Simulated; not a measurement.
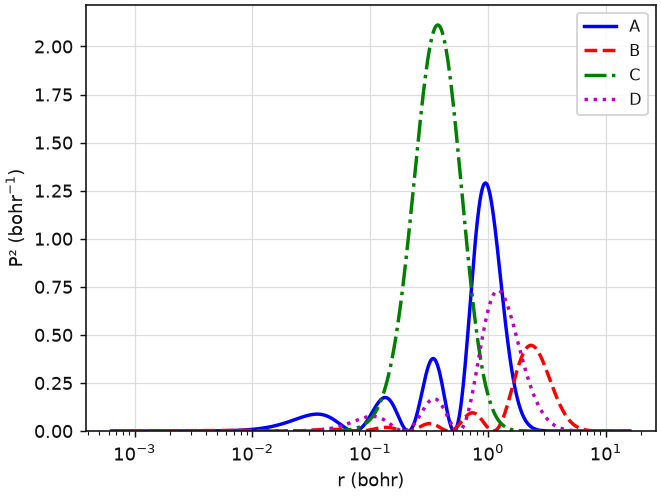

System: atomic gold (Au), configuration [Xe] 4f14 5d10 6s1 (high spin). All numbers are computed, not measured: scalar-relativistic Kohn-Sham, LDA (Slater exchange, Perdew-Wang correlation), spin-polarised, spherical densities, finite nucleus (the in-house radial solver).

The plot shows the radial probability densities P² of 4f up, 6s up, 5p up and 5d up.

Question: Which curve belongs to which orbital?

Answer: A is 5p up; B is 6s up; C is 4f up; D is 5d up. 4f up: outer maximum at 0.375 bohr, ⟨r⟩ = 0.499 bohr, 0 nodes, eigenvalue −81.6 eV; 5p up: outer maximum at 0.952 bohr, ⟨r⟩ = 1.07 bohr, 3 nodes, eigenvalue −60.1 eV; 5d up: outer maximum at 1.22 bohr, ⟨r⟩ = 1.63 bohr, 2 nodes, eigenvalue −7.22 eV; 6s up: outer maximum at 2.32 bohr, ⟨r⟩ = 2.83 bohr, 5 nodes, eigenvalue −6.33 eV.

Run time: the run behind this needed 17 s on one thread (processor not recorded).
